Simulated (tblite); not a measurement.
**Run report: C$_{7}$H$_{15}$BSi, geometry relaxation**

C$_{7}$H$_{15}$BSi, computed with GFN2-xTB geometry optimisation, gas phase (tblite 0.8.0).

It belongs to a series of runs on one base structure; here: H on C replaced by isopropenyl.

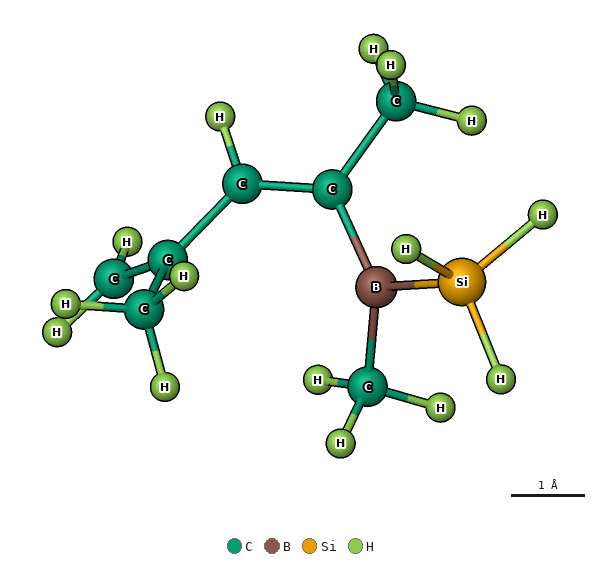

The starting structure (ball-and-stick view, seen at a tilt). Bond lengths as drawn: B–C 1.59 to 1.60 Å, B–Si 1.94 Å, C–C 1.34 to 1.51 Å, C–H 1.08 to 1.11 Å and H–Si 1.48 Å.

### Input file
```
{"job": {"kind": "relax", "xc": "GFN2-xTB", "basis": "xTB"}, "charge": 0, "multiplicity": 1}
C      3.045700     0.221700     0.729600
C      1.712100     0.239000     0.914000
C      1.071500     1.462700     1.490100
C      0.941300    -0.997300     0.671400
C     -0.237100    -1.077100     0.033400
C     -0.994200    -2.379700     0.019600
B     -0.890700     0.159300    -0.735200
C     -0.035700     1.052000    -1.739100
Si    -2.817800     0.402800    -0.707900
H      3.630400     1.103800     0.938100
H      3.535800    -0.662500     0.357200
H      1.074600     2.278000     0.735100
H      1.602000     1.806400     2.403800
H      0.015800     1.261300     1.778600
H      1.362900    -1.907700     1.088600
H     -1.508300    -2.527600    -0.937700
H     -0.309000    -3.242600     0.175000
H     -1.745500    -2.377300     0.836000
H     -0.190400     2.124000    -1.500500
H      1.042600     0.804300    -1.675600
H     -0.392000     0.859500    -2.774800
H     -3.183600     1.520000    -1.600700
H     -3.245800     0.725800     0.674700
H     -3.496400    -0.829000    -1.166000
```

The first line tells a small driver script what to run in tblite; the rest is the geometry in Å.

Run as:
```bash
OMP_NUM_THREADS=1 python <driver script> task.json out
```

### What the program printed
```
step      E/eV     max force
  0    -694.21284    1.283
  1    -694.30242    0.915
  2    -694.34831    0.590
  3    -694.37306    0.316
  4    -694.38741    0.206
  5    -694.39346    0.184
  6    -694.40461    0.217
  7    -694.41212    0.254
  8    -694.41872    0.186
  9    -694.42290    0.144
 10    -694.42622    0.142
 11    -694.42882    0.166
 12    -694.43073    0.145
 13    -694.43206    0.073
 14    -694.43318    0.075
 15    -694.43430    0.088
 16    -694.43541    0.097
 17    -694.43645    0.068
 18    -694.43737    0.061
 19    -694.43816    0.048
 20    -694.43884    0.066
 21    -694.43946    0.055
 22    -694.44016    0.058
 23    -694.44105    0.072
 24    -694.44219    0.076
 25    -694.44353    0.082
 26    -694.44497    0.090
 27    -694.44640    0.104
 28    -694.44789    0.109
 29    -694.44965    0.108
 30    -694.45191    0.107
 31    -694.45469    0.118
 32    -694.45776    0.108
 33    -694.46062    0.122
 34    -694.46294    0.120
 35    -694.46481    0.126
 36    -694.46640    0.101
 37    -694.46772    0.077
 38    -694.46882    0.065
 39    -694.46973    0.093
 40    -694.47067    0.108
 41    -694.47179    0.082
 42    -694.47399    0.076
 43    -694.47519    0.090
 44    -694.47717    0.093
 45    -694.47845    0.079
 46    -694.47988    0.079
 47    -694.48139    0.084
 48    -694.48320    0.106
 49    -694.48519    0.102
 50    -694.48735    0.122
 51    -694.48941    0.109
 52    -694.49100    0.121
 53    -694.49141    0.145
 54    -694.49309    0.075
 55    -694.49415    0.071
 56    -694.49675    0.117
 57    -694.49884    0.156
 58    -694.50096    0.127
 59    -694.50269    0.082
 60    -694.50456    0.086
 61    -694.50661    0.101
 62    -694.50922    0.106
 63    -694.51121    0.122
 64    -694.51239    0.107
 65    -694.51412    0.091
 66    -694.51555    0.077
 67    -694.51664    0.064
 68    -694.51781    0.060
 69    -694.51906    0.078
 70    -694.52030    0.084
 71    -694.52180    0.075
 72    -694.52342    0.086
 73    -694.52509    0.104
 74    -694.52689    0.084
 75    -694.52836    0.085
 76    -694.52934    0.116
 77    -694.53039    0.104
 78    -694.53176    0.074
 79    -694.53333    0.076
 80    -694.53489    0.067
 81    -694.53593    0.055
 82    -694.53663    0.053
 83    -694.53736    0.054
 84    -694.53829    0.060
 85    -694.53932    0.085
 86    -694.54034    0.104
 87    -694.54136    0.079
 88    -694.54234    0.087
 89    -694.54348    0.073
 90    -694.54496    0.123
 91    -694.54662    0.102
 92    -694.54789    0.088
 93    -694.54933    0.091
 94    -694.55050    0.088
 95    -694.55147    0.084
 96    -694.55265    0.095
 97    -694.55391    0.082
 98    -694.55506    0.050
 99    -694.55570    0.061
100    -694.55670    0.080
101    -694.55796    0.088
102    -694.55969    0.082
103    -694.56136    0.110
104    -694.56249    0.069
105    -694.56320    0.072
106    -694.56389    0.071
107    -694.56474    0.079
108    -694.56559    0.067
109    -694.56628    0.059
110    -694.56670    0.044
111    -694.56706    0.046
112    -694.56747    0.056
113    -694.56798    0.052
114    -694.56851    0.043
115    -694.56902    0.052
116    -694.56950    0.059
117    -694.56999    0.070
118    -694.57043    0.059
119    -694.57081    0.048
120    -694.57117    0.042
121    -694.57152    0.040
122    -694.57185    0.049
123    -694.57217    0.043
124    -694.57252    0.039
125    -694.57291    0.044
126    -694.57328    0.045
127    -694.57357    0.043
128    -694.57383    0.035
129    -694.57412    0.053
130    -694.57443    0.055
131    -694.57476    0.038
132    -694.57507    0.037
133    -694.57538    0.041
134    -694.57576    0.061
135    -694.57624    0.062
136    -694.57670    0.052
137    -694.57702    0.035
138    -694.57722    0.033
139    -694.57736    0.033
140    -694.57750    0.033
141    -694.57763    0.029
142    -694.57777    0.030
143    -694.57794    0.041
144    -694.57810    0.032
145    -694.57826    0.024
146    -694.57840    0.023
147    -694.57857    0.036
148    -694.57880    0.046
149    -694.57913    0.042
150    -694.57961    0.051
151    -694.58029    0.059
152    -694.58109    0.074
153    -694.58197    0.073
154    -694.58228    0.150
155    -694.58374    0.060
156    -694.58471    0.053
157    -694.58625    0.053
158    -694.58712    0.067
159    -694.58782    0.074
160    -694.58871    0.067
161    -694.58956    0.098
162    -694.59081    0.118
163    -694.59158    0.110
164    -694.59259    0.065
165    -694.59317    0.056
166    -694.59403    0.051
167    -694.59434    0.049
168    -694.59468    0.028
169    -694.59482    0.019
170    -694.59488    0.020
171    -694.59494    0.025
172    -694.59500    0.022
173    -694.59506    0.018
174    -694.59510    0.016
175    -694.59514    0.018
176    -694.59518    0.017
177    -694.59522    0.015
178    -694.59526    0.013
179    -694.59529    0.013
180    -694.59531    0.012
181    -694.59534    0.012
182    -694.59537    0.012
183    -694.59540    0.012
184    -694.59544    0.013
185    -694.59549    0.013
186    -694.59553    0.016
187    -694.59556    0.015
188    -694.59560    0.014
189    -694.59564    0.019
190    -694.59569    0.016
191    -694.59574    0.016
192    -694.59579    0.014
193    -694.59584    0.017
194    -694.59590    0.028
195    -694.59599    0.034
196    -694.59609    0.036
197    -694.59619    0.024
198    -694.59626    0.015
199    -694.59631    0.014
200    -694.59634    0.016
201    -694.59638    0.012
202    -694.59640    0.009
```

### Trajectory as extended XYZ (Å, eV, eV/Å), 4 of the 203 frames kept, from step=0 to step=202
```
24
Properties=species:S:1:pos:R:3:forces:R:3 step=0 energy=-694.21284
C     3.0457    0.2217    0.7296   -0.8890  -0.0080   0.1530
C     1.7121    0.2390    0.9140    1.1220  -0.6170   0.0730
C     1.0715    1.4627    1.4901   -0.8270   0.4700   0.1090
C     0.9413   -0.9973    0.6714   -0.1420   0.2540   0.0700
C    -0.2371   -1.0771    0.0334   -0.1720   0.9680  -0.4030
C    -0.9942   -2.3797    0.0196    0.1490  -0.5090   0.1250
B    -0.8907    0.1593   -0.7352    0.5100  -0.7720   0.0440
C    -0.0357    1.0520   -1.7391    0.2100  -0.2950   0.3270
Si   -2.8178    0.4028   -0.7079    0.0190   0.1090   0.1790
H     3.6304    1.1038    0.9381    0.1010  -0.1660  -0.0870
H     3.5358   -0.6625    0.3572    0.1100   0.1550  -0.0150
H     1.0746    2.2780    0.7351    0.0020  -0.4050   0.5960
H     1.6020    1.8064    2.4038   -0.2240  -0.1910  -0.6810
H     0.0158    1.2613    1.7786    0.6460   0.1460  -0.2660
H     1.3629   -1.9077    1.0886    0.1180   0.1100   0.0620
H    -1.5083   -2.5276   -0.9377    0.0680   0.0370   0.3180
H    -0.3090   -3.2426    0.1750   -0.4410   0.5360  -0.0100
H    -1.7455   -2.3773    0.8360    0.3640  -0.0190  -0.5090
H    -0.1904    2.1240   -1.5005    0.1720  -0.5910  -0.4120
H     1.0426    0.8043   -1.6756   -0.5490   0.3800  -0.2590
H    -0.3920    0.8595   -2.7748    0.3050   0.3150   0.6430
H    -3.1836    1.5200   -1.6007   -0.2640  -0.1050   0.1070
H    -3.2458    0.7258    0.6747   -0.2280  -0.0350  -0.2290
H    -3.4964   -0.8290   -1.1660   -0.1600   0.2330   0.0630
24
Properties=species:S:1:pos:R:3:forces:R:3 step=67 energy=-694.51664
C     3.0871    0.0981    1.1931   -0.0280  -0.0070   0.0000
C     1.7712    0.1862    0.9852   -0.0010   0.0520  -0.0370
C     1.0652    1.5072    1.1220   -0.0140   0.0320   0.0020
C     0.9978   -0.9974    0.6428    0.0310   0.0200   0.0140
C    -0.1736   -1.0305   -0.0164    0.0410   0.0140  -0.0090
C    -0.8487   -2.3690   -0.2006    0.0190   0.0070  -0.0020
B    -0.9132    0.1723   -0.6724    0.0260   0.0110  -0.0290
C    -0.2032    0.9873   -1.8273   -0.0020  -0.0180  -0.0070
Si   -2.8219    0.5113   -0.3166   -0.0100   0.0190   0.0100
H     3.6865    0.9635    1.4237   -0.0400  -0.0230   0.0330
H     3.6143   -0.8366    1.1070   -0.0020  -0.0070  -0.0080
H     1.4410    2.2302    0.4001   -0.0050  -0.0060   0.0060
H     1.2311    1.9161    2.1191   -0.0020  -0.0150  -0.0210
H    -0.0072    1.3884    0.9689    0.0180   0.0270   0.0110
H     1.4470   -1.9281    0.9736   -0.0170  -0.0230   0.0070
H    -0.8197   -2.6629   -1.2498   -0.0160  -0.0050  -0.0200
H    -0.3596   -3.1422    0.3876    0.0240  -0.0230  -0.0140
H    -1.8944   -2.3113    0.0966   -0.0070   0.0070   0.0060
H    -0.5768    2.0061   -1.9269    0.0220  -0.0110  -0.0200
H     0.8832    1.0256   -1.7654   -0.0160  -0.0570   0.0250
H    -0.4355    0.4862   -2.7705   -0.0140   0.0110   0.0020
H    -3.3205    1.7694   -0.8984    0.0050   0.0000   0.0320
H    -3.1591    0.5774    1.1152   -0.0270  -0.0050   0.0010
H    -3.7026   -0.5275   -0.8833    0.0120   0.0010   0.0200
24
Properties=species:S:1:pos:R:3:forces:R:3 step=135 energy=-694.57624
C     2.8054    0.1039    1.8607   -0.0310  -0.0070   0.0030
C     1.6972    0.2006    1.1216    0.0100  -0.0030   0.0060
C     1.1116    1.5470    0.8111   -0.0260   0.0170   0.0050
C     1.0411   -0.9886    0.6129   -0.0030  -0.0100   0.0220
C    -0.0611   -1.0233   -0.1510    0.0110  -0.0060  -0.0010
C    -0.6284   -2.3644   -0.5503   -0.0050   0.0120  -0.0110
B    -0.8750    0.1912   -0.6967   -0.0020  -0.0230  -0.0110
C    -0.4816    0.7722   -2.1167    0.0070  -0.0090  -0.0160
Si   -2.6108    0.6752    0.1107    0.0040   0.0040   0.0620
H     3.3047    0.9722    2.2532    0.0030   0.0460   0.0010
H     3.2531   -0.8442    2.0987    0.0020  -0.0570  -0.0120
H     1.7178    2.0720    0.0739    0.0010  -0.0100  -0.0140
H     1.0569    2.1582    1.7098    0.0170   0.0260   0.0020
H     0.1014    1.4416    0.4066    0.0120   0.0020   0.0000
H     1.5044   -1.9200    0.9202    0.0100  -0.0040  -0.0060
H    -0.6556   -2.4576   -1.6361    0.0030   0.0150  -0.0030
H    -0.0330   -3.1824   -0.1483   -0.0140   0.0230   0.0060
H    -1.6523   -2.4613   -0.1884    0.0060   0.0000   0.0080
H    -0.7948    1.8020   -2.2787   -0.0140   0.0080   0.0020
H     0.5809    0.7020   -2.3448    0.0040  -0.0100  -0.0050
H    -1.0008    0.1744   -2.8697    0.0170   0.0160   0.0020
H    -2.9290    2.1105    0.0117    0.0040  -0.0080  -0.0100
H    -2.7330    0.3561    1.5425    0.0010  -0.0040  -0.0190
H    -3.7308   -0.0178   -0.5455   -0.0180  -0.0180  -0.0130
24
Properties=species:S:1:pos:R:3:forces:R:3 step=202 energy=-694.59640
C     2.7173    0.0942    1.9931   -0.0020  -0.0010  -0.0030
C     1.6860    0.2078    1.1529    0.0040  -0.0030   0.0020
C     1.1778    1.5548    0.7354    0.0010  -0.0020   0.0030
C     1.0400   -0.9775    0.6195    0.0020   0.0010   0.0010
C    -0.0417   -1.0084   -0.1725    0.0040  -0.0010   0.0020
C    -0.6097   -2.3485   -0.5788    0.0020   0.0010   0.0000
B    -0.8784    0.1798   -0.7285    0.0040  -0.0040   0.0010
C    -0.4883    0.8213   -2.1194    0.0000  -0.0020  -0.0030
Si   -2.6129    0.6092    0.1097   -0.0040  -0.0010  -0.0040
H     3.2125    0.9555    2.4085   -0.0040  -0.0010  -0.0040
H     3.1046   -0.8655    2.2912   -0.0070   0.0020  -0.0020
H     1.5169    1.7871   -0.2729    0.0010   0.0020  -0.0010
H     1.5397    2.3296    1.4078   -0.0030  -0.0010  -0.0060
H     0.0865    1.5700    0.7348   -0.0010   0.0000   0.0020
H     1.4889   -1.9125    0.9385   -0.0010   0.0030   0.0000
H    -0.6808   -2.4204   -1.6641    0.0030  -0.0010   0.0040
H     0.0116   -3.1641   -0.2143   -0.0060   0.0000  -0.0040
H    -1.6157   -2.4662   -0.1745    0.0050   0.0030  -0.0040
H    -0.7332    1.8796   -2.1962    0.0000   0.0010   0.0060
H     0.5550    0.6908   -2.4027   -0.0010  -0.0020   0.0040
H    -1.0841    0.3236   -2.8881    0.0000  -0.0010  -0.0010
H    -2.9877    2.0296    0.0106   -0.0020   0.0000   0.0020
H    -2.6973    0.2817    1.5409    0.0010   0.0040   0.0080
H    -3.7188   -0.1318   -0.5232    0.0030   0.0030  -0.0020
```

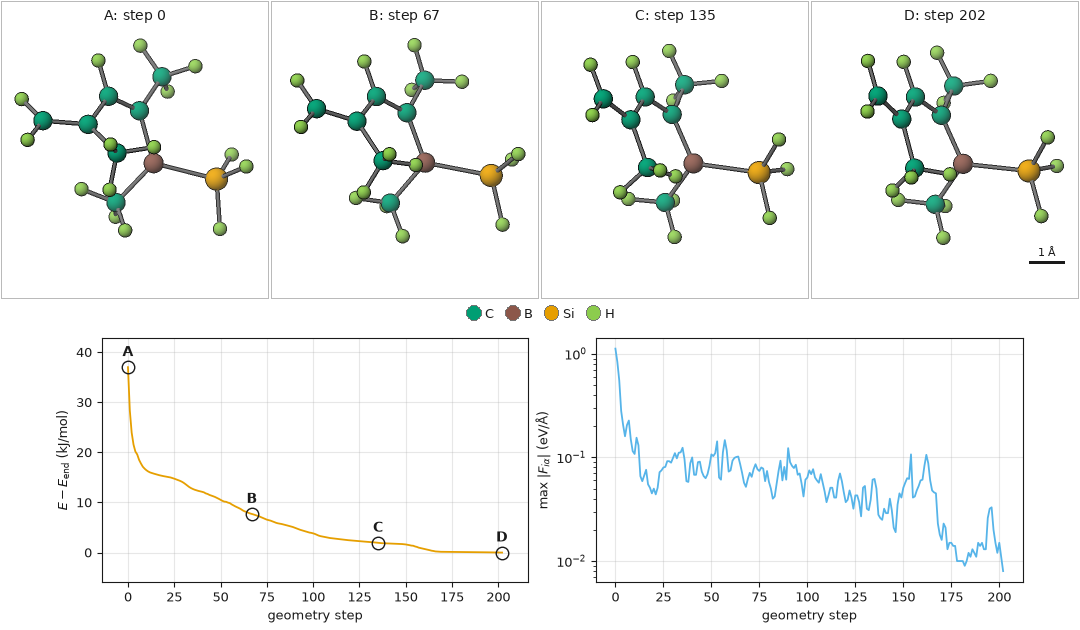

Frames of the relaxation (ball-and-stick view, seen at a tilt) above the curves, on which the letters mark them (steps are counted from 0).

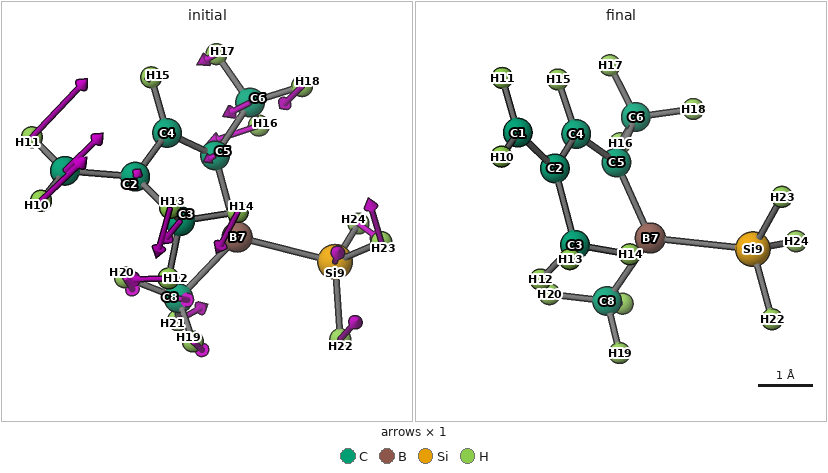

Before (left) and after (right) the relaxation, at one scale (ball-and-stick view, seen at a tilt). The pink arrows give the displacements, at true length. The atom that moves furthest after the best rigid fit is H11 (2.02 Å). Largest moves by element: H 2.02 Å, C 1.33 Å, Si 0.86 Å, B 0.03 Å. Among the contacts that change: C5–B7 1.596 → 1.556 Å, B7–Si9 1.943 → 1.974 Å, C2–C4 1.477 → 1.451 Å, C3–H12 1.111 → 1.089 Å. Among the angles that change: C4–C5–B7 122.8° → 128.8°, B7–Si9–H23 109.1° → 114.5°, C6–C5–B7 117.4° → 112.3°. After 202 geometry steps the energy has fallen by 37.0 kJ/mol. The largest force component goes from 1.1 to 0.008 eV/Å. (Atoms are counted from 1 in the order of the input.)

### Results in brief

| quantity | value |
| --- | --- |
| outcome | converged |
| total energy | −694.5964 eV |
| hardware | 1 CPU thread, shared host |
| wall time | 1.9 s |
| peak memory | 0.18 GiB |

Hardware: one thread of Arm Neoverse V1. The machine was shared with other jobs.
